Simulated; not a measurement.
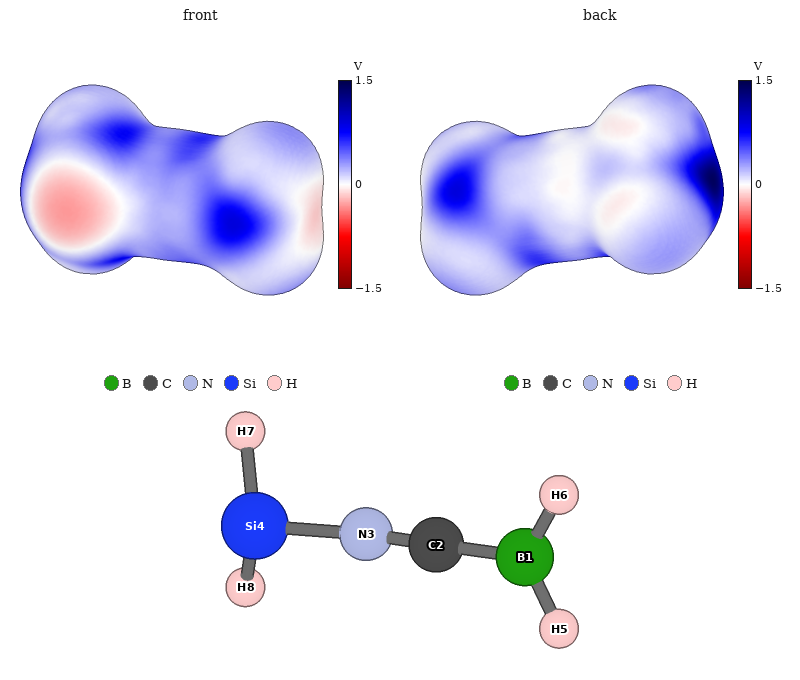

Figure. CH4BNSi. The electrostatic potential painted on the density surface at 0.002 e/bohr³, seen from the front and from behind; the colour scale runs from red (negative) to blue (positive). The bare structure is drawn below in the same view.

Geometry: PBE0-D4/def2-TZVP.

Level of theory: RKS PBE0-D4/def2-TZVPP.

```
atom    x (Å)    y (Å)    z (Å)
   B   0.1731   2.1089   0.1576
   C   0.0938   0.6497   0.0203
   N  -0.0021  -0.5241  -0.0678
  Si   0.1779  -2.1976  -0.4147
   H  -0.3959   2.7839  -0.6418
   H   0.7982   2.5582   1.0663
   H   0.2731  -2.8209   0.9350
   H  -1.1180  -2.5581  -1.0549
```

**Describe the electrostatic potential map.**

The most negative region (about −0.3 V) lies over N3, the most positive (about +1.3 V) over Si4.

The PBE0-D4/def2-TZVPP run behind this (8 atoms in its input) took 4.1 s (wall time) on 2 threads of Intel Xeon Platinum 8259CL. The host was shared, so the time is rough. The program was a development build.
